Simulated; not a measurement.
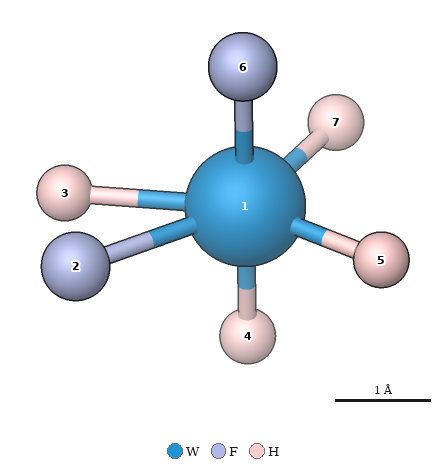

*The structure as given in the input (ball-and-stick view, seen at a tilt; atoms are numbered from 1 in the order of the input). Sticks mark near contacts.*

Bond lengths as drawn: F–W 1.85 to 2.05 Å and H–W 1.72 to 1.92 Å.

## WH4F2: geometry relaxation

WH4F2, computed with RKS B3LYP-D4/def2-SVP.

The input holds or restrains some coordinates. It belongs to a series of runs on one base structure; here: pulled along the bonds that form and break, towards end A. Figures and captions count atoms from 1; the log counts them from 0 in places.

The input
```yaml
crystal:
  periodic: [false, false, false]
  atoms:
    - { symbol: W, position_ang: [0.0, 0.0, 0.0] }
    - { symbol: F, position_ang: [0.9293, 0.0, 1.8273] }
    - { symbol: H, position_ang: [1.7303, 0.0, 0.8322] }
    - { symbol: H, position_ang: [0.0, 1.72, 0.0] }
    - { symbol: H, position_ang: [-1.72, 0.0, 0.0] }
    - { symbol: F, position_ang: [0.0, -1.85, 0.0] }
    - { symbol: H, position_ang: [0.0, 0.0, -1.72] }
basis:
  gaussian: { orbitals: def2-SVP }
hamiltonian:
  xc: b3lyp
  dispersion: d4
relax:
  f_tol: 0.15
  max_steps: 25
  restrain:
    - { distance: [1, 2], at: 2.12, k: 30.0 }
    - { distance: [0, 1], at: 1.85, k: 30.0 }
    - { distance: [0, 2], at: 1.72, k: 30.0 }
```

Hardware: 1 thread of AMD EPYC (Zen 3), 32 GiB of memory available, shared host.

Command:
```bash
dft run input.yaml --threads 1 --pin off --max-ram 2048MiB --backend cpu --events-out ev --progress --plain --runs-dir out
```

Output
```
The last accepted step is kept in [file] (removed where the run ends without a failure and the disk answers)
Engine: dft, x86_64-unknown-linux-gnu
Functional definition: B3LYP
  parameter a0 = 0.2
  parameter ax = 0.72
  parameter ac = 0.81
  exchange = (1 - a0 - ax)*slater_x + ax*b88_x + a0*exact_x
  correlation = (1 - ac)*vwn_rpa_c + ac*lyp_c
854 factors; integrals over basis functions are off by at most 3.0e-4 eV
mean field evaluation 1: about -7312.3250 eV, gradient 4.2e1 eV
mean field evaluation 2: about -7278.7828 eV, gradient 1.5e2 eV
mean field evaluation 4: about -7315.2652 eV, gradient 1.4e1 eV
mean field evaluation 8: about -7315.8618 eV, gradient 9.1e-1 eV
mean field evaluation 16: about -7315.9250 eV, gradient 1.5e-2 eV
mean field evaluation 32: about -7315.9251 eV, gradient 3.9e-5 eV
mean field -7315.92506162 eV, -268.8552871024 hartree, gradient 3.9e-5 eV, S^2 0.000000; 4 other end points of the search recorded, 0 dependent functions left out
the calculation of the forces begins
reference -7315.92535749 eV, -268.8552979753 hartree; 18, 18 occupied and 62, 62 virtual orbitals, 854 factors
relax step   1: F+E_penalty+E_count = -7316.10119235 eV  Δ(F+E_penalty+E_count) = +0.000e0 eV  max|allowed force component| = 3.100e0 eV/Å  E_restraint = 11.84921626 eV  max|allowed force component, restraints' pulls added| = 2.179e1 eV/Å  Δτ_max = 0.0000 Å  (94 SCF iters, accepted)
  distance F 1 - H 2 = 1.2774 Å
  distance W 0 - F 1 = 2.0500 Å
  distance W 0 - H 2 = 1.9200 Å
these checks for a lower state are left out or cut short: starts, cluster_reference, orbital_swaps, neighbouring_geometries, increment
854 factors; integrals over basis functions are off by at most 4.4e-4 eV
mean field -7316.98238917 eV, -268.8941431731 hartree, gradient 2.9e-5 eV, S^2 0.000000; 0 other end points of the search recorded, 0 dependent functions left out
[... from here on the field's lines of each further geometry are left out, up to the last ...]
relax step   2: F+E_penalty+E_count = -7317.15846237 eV  Δ(F+E_penalty+E_count) = -1.057e0 eV  max|allowed force component| = 4.554e0 eV/Å  E_restraint = 4.64224621 eV  max|allowed force component, restraints' pulls added| = 1.595e1 eV/Å  Δτ_max = 0.1946 Å  (53 SCF iters, accepted)
relax step   3: F+E_penalty+E_count = -7318.34839520 eV  Δ(F+E_penalty+E_count) = -1.190e0 eV  max|allowed force component| = 2.401e0 eV/Å  E_restraint = 0.77205704 eV  max|allowed force component, restraints' pulls added| = 7.337e0 eV/Å  Δτ_max = 0.1947 Å  (44 SCF iters, accepted)
relax step   4: F+E_penalty+E_count = -7319.52319660 eV  Δ(F+E_penalty+E_count) = -1.175e0 eV  max|allowed force component| = 1.629e0 eV/Å  E_restraint = 0.06472088 eV  max|allowed force component, restraints' pulls added| = 2.341e0 eV/Å  Δτ_max = 0.1943 Å  (42 SCF iters, accepted)
relax step   5: F+E_penalty+E_count = -7320.53889198 eV  Δ(F+E_penalty+E_count) = -1.016e0 eV  max|allowed force component| = 1.062e0 eV/Å  E_restraint = 0.03402015 eV  max|allowed force component, restraints' pulls added| = 2.289e0 eV/Å  Δτ_max = 0.1948 Å  (41 SCF iters, accepted)
relax step   6: F+E_penalty+E_count = -7321.20650598 eV  Δ(F+E_penalty+E_count) = -6.676e-1 eV  max|allowed force component| = 9.260e-1 eV/Å  E_restraint = 0.04298313 eV  max|allowed force component, restraints' pulls added| = 1.661e0 eV/Å  Δτ_max = 0.1993 Å  (39 SCF iters, accepted)
relax step   7: F+E_penalty+E_count = -7321.34473899 eV  Δ(F+E_penalty+E_count) = -1.382e-1 eV  max|allowed force component| = 8.967e-1 eV/Å  E_restraint = 0.02309632 eV  max|allowed force component, restraints' pulls added| = 5.424e-1 eV/Å  Δτ_max = 0.1450 Å  (39 SCF iters, accepted)
relax step   8: F+E_penalty+E_count = -7321.38236846 eV  Δ(F+E_penalty+E_count) = -3.763e-2 eV  max|allowed force component| = 8.569e-1 eV/Å  E_restraint = 0.02179179 eV  max|allowed force component, restraints' pulls added| = 2.200e-1 eV/Å  Δτ_max = 0.0587 Å  (33 SCF iters, accepted)
relax step   9: F+E_penalty+E_count = -7321.48555826 eV  Δ(F+E_penalty+E_count) = -1.032e-1 eV  max|allowed force component| = 9.081e-1 eV/Å  E_restraint = 0.02407856 eV  max|allowed force component, restraints' pulls added| = 9.042e-1 eV/Å  Δτ_max = 0.1966 Å  (37 SCF iters, accepted)
relax step  10: F+E_penalty+E_count = -7321.59852383 eV  Δ(F+E_penalty+E_count) = -1.130e-1 eV  max|allowed force component| = 9.652e-1 eV/Å  E_restraint = 0.01815949 eV  max|allowed force component, restraints' pulls added| = 9.132e-1 eV/Å  Δτ_max = 0.1934 Å  (37 SCF iters, accepted)
relax step  11: F+E_penalty+E_count = -7321.73691729 eV  Δ(F+E_penalty+E_count) = -1.384e-1 eV  max|allowed force component| = 8.383e-1 eV/Å  E_restraint = 0.01601936 eV  max|allowed force component, restraints' pulls added| = 8.209e-1 eV/Å  Δτ_max = 0.1991 Å  (37 SCF iters, accepted)
relax step  12: F+E_penalty+E_count = -7321.86350954 eV  Δ(F+E_penalty+E_count) = -1.266e-1 eV  max|allowed force component| = 5.526e-1 eV/Å  E_restraint = 0.01413013 eV  max|allowed force component, restraints' pulls added| = 2.469e-1 eV/Å  Δτ_max = 0.1991 Å  (38 SCF iters, accepted)
relax step  13: F+E_penalty+E_count = -7321.86986557 eV  Δ(F+E_penalty+E_count) = -6.356e-3 eV  max|allowed force component| = 7.231e-1 eV/Å  E_restraint = 0.01127711 eV  max|allowed force component, restraints' pulls added| = 1.507e-1 eV/Å  Δτ_max = 0.0592 Å  (33 SCF iters, accepted)
the calculation of the forces begins
reference -7321.69117989 eV, -269.0671880406 hartree; 18, 18 occupied and 62, 62 virtual orbitals, 854 factors
relax step  14: F+E_penalty+E_count = -7321.87145357 eV  Δ(F+E_penalty+E_count) = -1.588e-3 eV  max|allowed force component| = 6.201e-1 eV/Å  E_restraint = 0.01167618 eV  max|allowed force component, restraints' pulls added| = 7.835e-2 eV/Å  Δτ_max = 0.0304 Å  (33 SCF iters, accepted)
  distance F 1 - H 2 = 2.1348 Å
  distance W 0 - F 1 = 1.8590 Å
  distance W 0 - H 2 = 1.6981 Å
854 factors; integrals over basis functions are off by at most 4.9e-4 eV
mean field evaluation 160: about -7321.6909 eV, gradient 6.3e-2 eV
```

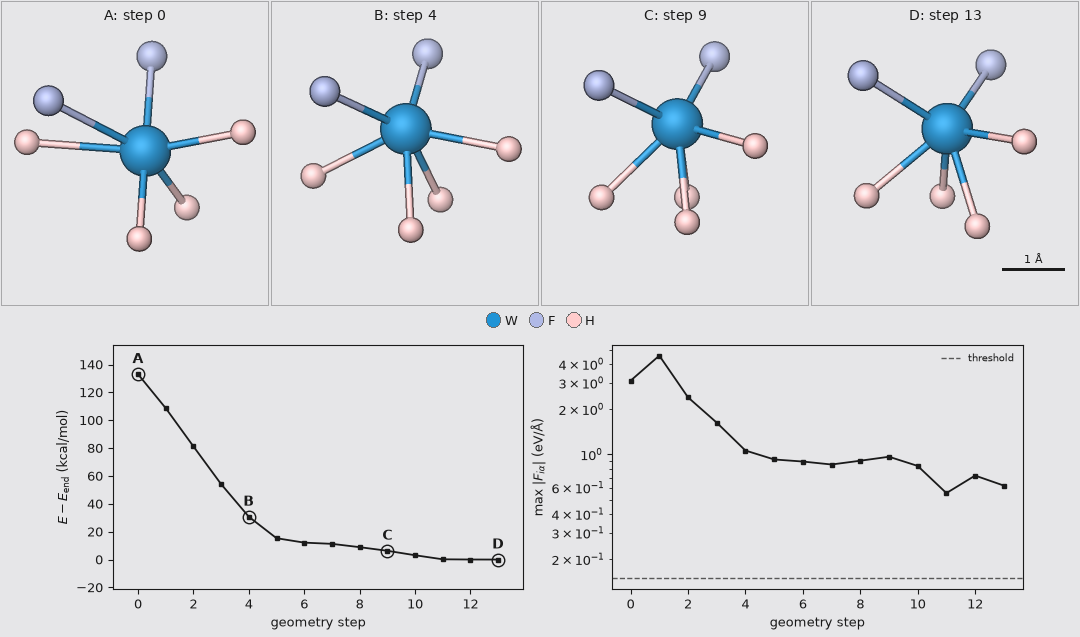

*Frames of the restrained relaxation (ball-and-stick view, seen at a tilt) above the curves, on which the letters mark them (the first geometry is step 0 here and step 1 in the log).*

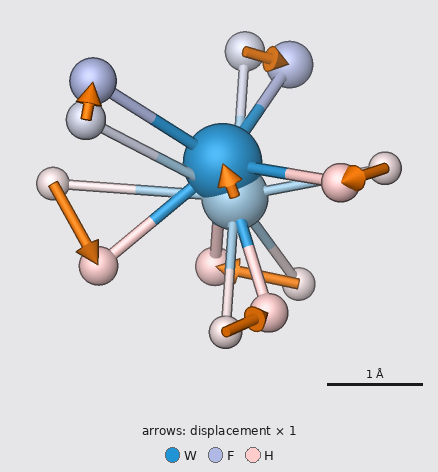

*Start (faint) and end (solid) with the displacements as orange arrows, at true length (ball-and-stick view, seen at a tilt). The two geometries are laid on each other by the best rigid fit.*

The largest move after the best rigid fit is that of H3, 1.00 Å. By element the largest moves are H 1.00 Å, F 0.57 Å, W 0.39 Å. Among the contacts that change: W1–H3 1.920 → 1.698 Å, W1–F2 2.050 → 1.859 Å, W1–H7 1.720 → 1.673 Å, W1–H4 1.720 → 1.685 Å. Among the angles that change: H4–W1–F6 180.0° → 123.7°, H3–W1–H7 115.7° → 64.4°, H3–W1–F6 90.0° → 131.5°. The energy falls by 133.1 kcal/mol in 13 geometry steps. The largest force component goes from 3.1 to 0.62 eV/Å. (Atoms are counted from 1 in the order of the input.)

```
mean field -7321.69089761 eV, -269.0671776667 hartree, gradient 1.4e-5 eV, S^2 0.000000; 1 other end points of the search recorded, 0 dependent functions left out
the calculation of the forces begins
reference -7321.69117989 eV, -269.0671880406 hartree; 18, 18 occupied and 62, 62 virtual orbitals, 854 factors
Total energy: -7321.87173586 eV, -269.0738233501 hartree
Atom 0 at     0.020771    -0.230717     0.314643 Å, force     0.352865     0.319487    -0.270361 eV/Å
Atom 1 at     0.708773    -0.180119     2.040925 Å, force    -0.049748    -0.202404     0.620082 eV/Å
Atom 2 at     1.397325     0.761770     0.253133 Å, force    -0.350546    -0.120643    -0.385891 eV/Å
Atom 3 at    -0.219803     1.149122    -0.622405 Å, force     0.014285     0.003230     0.014669 eV/Å
Atom 4 at    -1.494203     0.523916     0.417247 Å, force     0.020231    -0.003195    -0.000370 eV/Å
Atom 5 at    -0.282351    -1.973895    -0.303409 Å, force    -0.004480     0.007584     0.007521 eV/Å
Atom 6 at     0.809086    -0.180076    -1.160635 Å, force     0.017393    -0.004060     0.014350 eV/Å
Dipole moment:    -0.170270     0.027982     0.033345 e Å
```

Trajectory as extended XYZ (Å, eV, eV/Å), 14 frames, from step=1 to step=14
```
7
Properties=species:S:1:pos:R:3:forces:R:3 step=1 energy=-7316.10119
W     0.0000    0.0000    0.0000   -2.2214  -2.1606   3.0999
F     0.9293    0.0000    1.8273    0.5580  -0.1129  -2.1495
H     1.7303    0.0000    0.8322    1.8502   1.1685   0.5043
H     0.0000    1.7200    0.0000   -0.1219   0.7123   0.2603
H    -1.7200    0.0000    0.0000   -0.3635   1.3022  -1.9047
F     0.0000   -1.8500    0.0000    0.0612  -0.9872  -0.0999
H     0.0000    0.0000   -1.7200    0.2374   0.0777   0.2897
7
Properties=species:S:1:pos:R:3:forces:R:3 step=2 energy=-7317.15846
W     0.0277   -0.0346    0.1111   -0.6163  -1.9220   4.5535
F     0.8115   -0.0038    1.8970   -1.1716  -0.0419  -1.0660
H     1.8151    0.0271    0.6591    1.4335   1.4155  -2.3701
H    -0.0020    1.7285    0.0095   -0.2054  -0.2385  -0.2999
H    -1.7226    0.0303   -0.0439   -0.0315   1.3572  -1.3310
F     0.0027   -1.8790    0.0018   -0.2308  -0.6650  -0.6340
H     0.0071    0.0015   -1.6952    0.8222   0.0946   1.1475
7
Properties=species:S:1:pos:R:3:forces:R:3 step=3 energy=-7318.34839
W     0.0729   -0.0615    0.2227   -0.9944  -1.6188   2.4014
F     0.6876   -0.0151    1.9833   -0.3511   0.2584   0.0605
H     1.8763    0.0636    0.4779    0.1945   1.2695  -2.1847
H    -0.0066    1.7123   -0.0061   -0.1309  -0.7646  -0.3589
H    -1.7161    0.0568   -0.0584    0.6437   1.1220  -0.7864
F    -0.0062   -1.8889   -0.0176   -0.3353  -0.3879  -0.7649
H     0.0317    0.0029   -1.6623    0.9735   0.1214   1.6329
7
Properties=species:S:1:pos:R:3:forces:R:3 step=4 energy=-7319.52320
W     0.0659   -0.1231    0.3157   -1.0664  -0.8912   0.3313
F     0.6602   -0.0087    2.0582    0.1513   0.4239   0.7896
H     1.8302    0.1464    0.3083   -0.5728   1.0235  -1.5169
H    -0.0129    1.6440   -0.0305    0.0741  -1.0798  -0.1442
H    -1.6718    0.1242   -0.0952    0.8793   0.8898  -0.3911
F    -0.0322   -1.9230   -0.0651   -0.1845  -0.4174  -0.6978
H     0.1002    0.0101   -1.5520    0.7190   0.0511   1.6291
7
Properties=species:S:1:pos:R:3:forces:R:3 step=5 energy=-7320.53889
W     0.0199   -0.1963    0.3661   -0.3211  -0.2753  -0.0541
F     0.6916    0.0341    2.0826   -0.0133   0.4054   0.7205
H     1.7056    0.2387    0.1905   -0.9163   0.6104  -1.0022
H    -0.0006    1.5314   -0.0326    0.2186  -0.9049  -0.0958
H    -1.6047    0.2260   -0.1436    0.6250   0.6270  -0.0173
F    -0.0377   -1.9781   -0.1263    0.0001  -0.4505  -0.6131
H     0.1655    0.0141   -1.3971    0.4071  -0.0121   1.0619
7
Properties=species:S:1:pos:R:3:forces:R:3 step=6 energy=-7321.20651
W    -0.0369   -0.2834    0.4022    0.7047   0.1879   0.0252
F     0.6900    0.1308    2.0855   -0.3749   0.1169   0.3587
H     1.5447    0.3202    0.1059   -0.9260   0.0277  -0.5057
H     0.0601    1.3772   -0.0450    0.1447  -0.5277  -0.0109
H    -1.5380    0.3589   -0.1286    0.2456   0.2828   0.2149
F     0.0067   -2.0436   -0.2394    0.0488  -0.0611  -0.2035
H     0.2130    0.0099   -1.2412    0.1570  -0.0265   0.1214
7
Properties=species:S:1:pos:R:3:forces:R:3 step=7 energy=-7321.34474
W    -0.0595   -0.3403    0.4085    0.8967   0.3781  -0.4286
F     0.6363    0.1992    2.0611   -0.3294  -0.0917   0.6220
H     1.4393    0.3830    0.0854   -0.6092  -0.2595  -0.3366
H     0.1251    1.2600   -0.0595   -0.0720   0.0325  -0.0097
H    -1.5012    0.4665   -0.0389    0.1560  -0.0233   0.2022
F     0.0585   -2.0815   -0.3157   -0.0923   0.0372   0.0994
H     0.2411   -0.0170   -1.2013    0.0503  -0.0733  -0.1487
7
Properties=species:S:1:pos:R:3:forces:R:3 step=8 energy=-7321.38237
W    -0.0428   -0.3417    0.3927    0.6963   0.1436  -0.5417
F     0.6127    0.1766    2.0544   -0.1474  -0.0193   0.8569
H     1.4261    0.4338    0.0947   -0.4921  -0.1979  -0.3345
H     0.1104    1.2594   -0.0758   -0.0552   0.0869  -0.1122
H    -1.4778    0.4825    0.0126   -0.0157   0.0350   0.1515
F     0.0350   -2.0931   -0.3094   -0.0992  -0.0149   0.0423
H     0.2761   -0.0476   -1.2296    0.1133  -0.0334  -0.0622
7
Properties=species:S:1:pos:R:3:forces:R:3 step=9 energy=-7321.48556
W     0.0029   -0.3503    0.3447    0.4511   0.3809  -0.9081
F     0.5537    0.1050    2.0484    0.1655  -0.1091   0.9003
H     1.3931    0.6066    0.1275   -0.5443  -0.3277  -0.2243
H     0.0591    1.2458   -0.1840   -0.1077   0.0175  -0.1880
H    -1.4406    0.5241    0.2011   -0.0633  -0.1235   0.0740
F    -0.0659   -2.1326   -0.3047   -0.1300   0.2471   0.0818
H     0.4372   -0.1286   -1.2934    0.2287  -0.0852   0.2644
7
Properties=species:S:1:pos:R:3:forces:R:3 step=10 energy=-7321.59852
W     0.0283   -0.3305    0.3122    0.1755   0.8657  -0.9652
F     0.5811    0.0209    2.0431    0.1655  -0.2978   0.6610
H     1.3627    0.7244    0.1650   -0.4382  -0.4607  -0.2830
H    -0.0127    1.2584   -0.2869   -0.1357  -0.2673  -0.2179
H    -1.4539    0.5144    0.3159    0.1431  -0.2880   0.0437
F    -0.1839   -2.1231   -0.2964    0.0069   0.5268   0.1085
H     0.6180   -0.1945   -1.3134    0.0827  -0.0788   0.6529
7
Properties=species:S:1:pos:R:3:forces:R:3 step=11 energy=-7321.73692
W     0.0212   -0.2790    0.2980    0.6096   0.8383  -0.6672
F     0.6606   -0.0696    2.0384   -0.1850  -0.4309   0.2004
H     1.3554    0.7654    0.1976   -0.3177  -0.3572  -0.3542
H    -0.1153    1.2671   -0.4296   -0.1245  -0.5422  -0.0802
H    -1.5082    0.4872    0.4018    0.2976  -0.1949  -0.0810
F    -0.2796   -2.0627   -0.3037    0.1223   0.6713   0.1612
H     0.8055   -0.2384   -1.2629   -0.4023   0.0157   0.8209
7
Properties=species:S:1:pos:R:3:forces:R:3 step=12 energy=-7321.86351
W     0.0097   -0.2421    0.3003    0.4602   0.4781  -0.0201
F     0.6976   -0.1907    2.0262   -0.0740  -0.2051   0.5526
H     1.3693    0.7713    0.2387   -0.3062  -0.2220  -0.3674
H    -0.2008    1.1758   -0.5846   -0.0259  -0.0429  -0.0962
H    -1.4868    0.5548    0.4094    0.0090  -0.1235  -0.0256
F    -0.2563   -2.0112   -0.2757   -0.0249   0.1360  -0.0764
H     0.8070   -0.1879   -1.1748   -0.0382  -0.0206   0.0330
7
Properties=species:S:1:pos:R:3:forces:R:3 step=13 energy=-7321.86987
W     0.0175   -0.2310    0.3183    0.4328   0.4406  -0.3412
F     0.7226   -0.1804    2.0342   -0.0548  -0.2128   0.7231
H     1.3867    0.7720    0.2405   -0.3633  -0.1613  -0.3540
H    -0.2070    1.1640   -0.5993   -0.0174  -0.0211  -0.0220
H    -1.5055    0.5116    0.3985    0.0331   0.0143   0.0222
F    -0.2911   -1.9709   -0.3015   -0.0074  -0.0730  -0.0153
H     0.8165   -0.1953   -1.1512   -0.0228   0.0134  -0.0127
7
Properties=species:S:1:pos:R:3:forces:R:3 step=14 energy=-7321.87145
W     0.0208   -0.2307    0.3146    0.3529   0.3195  -0.2704
F     0.7088   -0.1801    2.0409   -0.0497  -0.2024   0.6201
H     1.3973    0.7618    0.2531   -0.3505  -0.1206  -0.3859
H    -0.2198    1.1491   -0.6224    0.0143   0.0032   0.0147
H    -1.4942    0.5239    0.4172    0.0202  -0.0032  -0.0004
F    -0.2824   -1.9739   -0.3034   -0.0045   0.0076   0.0075
H     0.8091   -0.1801   -1.1606    0.0174  -0.0041   0.0143
```

Summary

| quantity | value |
| --- | --- |
| outcome | converged under the restraints of the input |
| total energy | −7321.8717 eV |
| mean-field energy | −7321.6912 eV |
| largest force (length of the vector) at the end, held atoms and coordinates included | 0.654 eV/Å |
| wall time | 56 s |
| peak memory | 0.17 GiB |
